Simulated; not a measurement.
# Puckered SnTe bilayer: how its atoms lie

Puckered SnTe bilayer; a = 4.739 Å and b = 4.512 Å in the plane. This is the relaxed structure, by PBE with D3(BJ) dispersion.

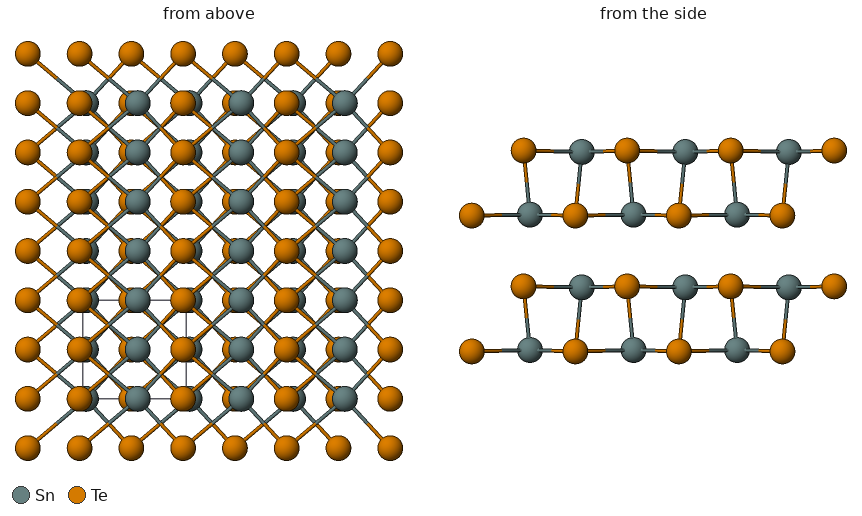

Two layers lie on one another. The gap between them, from the highest nuclei of one to the lowest of the next, measures 3.24 Å, and no bonds cross it. The closest atoms on its two sides are 4.00 Å apart. Around each Sn lie five Te, at the corners of a distorted square pyramid, 2.93–3.49 Å away.

Cost of the run (cell relaxation, PBE-D3(BJ), SnTe, 8 atoms, k-mesh 8×8×1, cutoff 420 eV): 11 min of wall time on 4 threads of Arm Neoverse V1, shared host.
